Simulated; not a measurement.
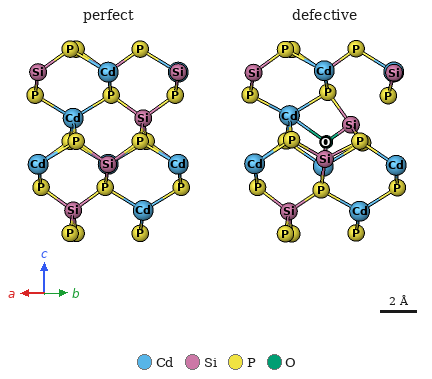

Left: perfect CdSiP2. Right: the same region with one point defect, after relaxing the atoms in a supercell of 64 sites. Style: ball-and-stick. Shown: the atoms within 6.0 Å of one point, in a slice 5.0 Å thick across the line of sight, along [110].

Level of theory: DFT, PBEsol, PAW, plane waves. (plane-wave cutoff 420 eV; k-point mesh 1 × 1 × 1; mesh shifted by (0.25, 0.25, 0.25); collinear spin) Fermi-Dirac smearing of 0.01 eV. A uniform background neutralises the charged cell. The axes drawn are those of the host's conventional cell.

Which defect is it?

An extra oxygen atom is put between the host's atoms (an interstitial).

The charge state of the cell is −1.

How does the lattice respond?

The O atom starts with 2 Cd at 2.39 Å, 2 Si at 2.39 Å, 5 P at 2.58 to 2.83 Å around its place and ends with 2 Si at 1.71 to 1.75 Å. Of the host's atoms, a silicon atom moves furthest from its site, by 0.60 Å. The O atom itself moves 0.17 Å from where it was put. The cell's net moment is 0.99 μB.

Limits of the set-up: the cell is charged, on a uniform background, and energies carry no finite-size correction.

Cost: the PBEsol relaxation behind this (65 atoms in its input) needed 11 s (wall time) on one NVIDIA GB200 GPU, with 8 threads of Arm Neoverse V2. Launch command: `dft run in.yaml --threads 8 --pin off --max-ram 118750MiB --runs-dir r --events-out ev --progress --plain --backend cuda --devices 0, --max-vram 170GiB`. The machine was shared with other jobs. The program was a development build.
